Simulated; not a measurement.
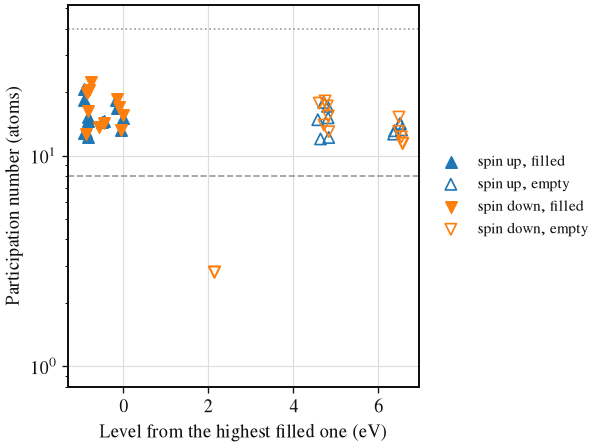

Levels near the gap of a 40-atom cell against the number of atoms over which each spreads (dotted: all atoms; dashed: a fifth of them). Host KTaO₃ with N on a site of O.

The material is K₈Ta₈O₂₃N (defect cell), 40 atoms in the cell, cell charge +1 e.

DFT, HSE06, PAW, plane waves, one k point, (0.25, 0.25, 0.25), 420 eV cutoff.

Which of these levels are localised (under the dashed line)?

2 of the 48 levels shown spread over less than a fifth of the cell: 2.14 eV (spin down, empty, over about 3 atoms, mostly N) and 2.15 eV (spin down, empty, over about 3 atoms, mostly N).

How far apart are the highest filled and the lowest empty level?

The lowest empty level lies 2.14 eV above the highest filled one.

One k point in a finite cell, so levels carry errors of tenths of an eV.

Cost: a run of the HSE06 single point behind this (40 atoms in its input) needed 12 s of wall time on one NVIDIA GB200 GPU, with 8 threads of Arm Neoverse V2. The host was shared, and the program was a development build.
